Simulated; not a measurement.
# Zone-centre vibrations of Hf₂CO₂

A single layer of Hf₂CO₂ with a hexagonal cell, 4.5 Å from its lowest to its highest nuclei, with a = 3.219 Å in the plane. The modes were computed with LDA by linear response. Each line is drawn with a width of 8 cm⁻¹, chosen for the plot; the lines are those of transverse modes.

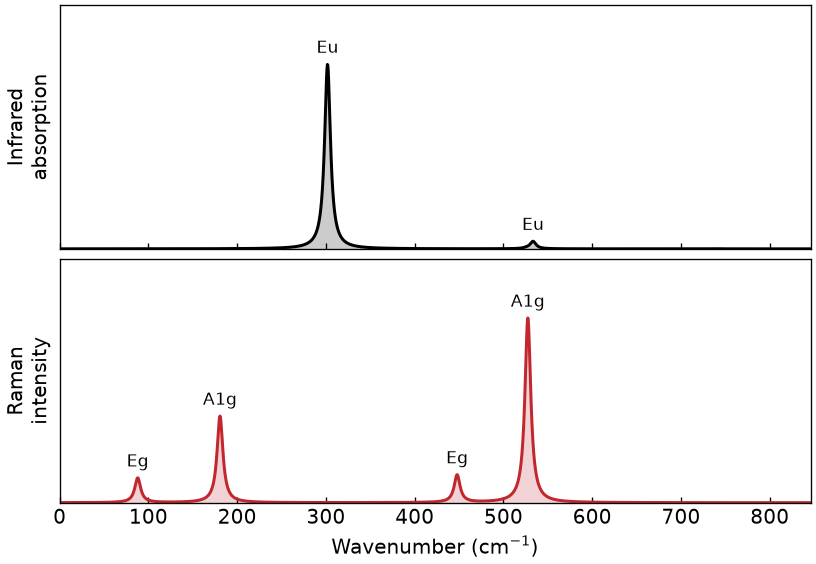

The primitive cell has five atoms, so there are 12 optical modes at the zone centre; they fall on eight frequencies. In the infrared spectrum the Eu mode at 301.8 cm⁻¹ stands out. In the Raman spectrum the A1g mode at 527.5 cm⁻¹ stands out. The crystal has a centre of inversion, so no mode shows in both spectra.

| frequency (cm⁻¹) | modes | symmetry | infrared (strongest = 100) | Raman (strongest = 100) |
| --- | --- | --- | --- | --- |
| 87.9 | 2 | Eg | 0 | 13 |
| 180.6 | 1 | A1g | 0 | 47 |
| 301.8 | 2 | Eu | 100 | 0 |
| 447.8 | 2 | Eg | 0 | 15 |
| 525.8 | 1 | A2u | 0.3 | 0 |
| 527.5 | 1 | A1g | 0 | 100 |
| 533.3 | 2 | Eu | 4.0 | 0 |
| 737.9 | 1 | A2u | 0.1 | 0 |

Measured cost: 22 min on 8 threads of Arm Neoverse V2, shared host (DFPT phonons and Raman tensors, LDA, Hf2CO2, 5 atoms, k-mesh 12×12×1, cutoff 420 eV).
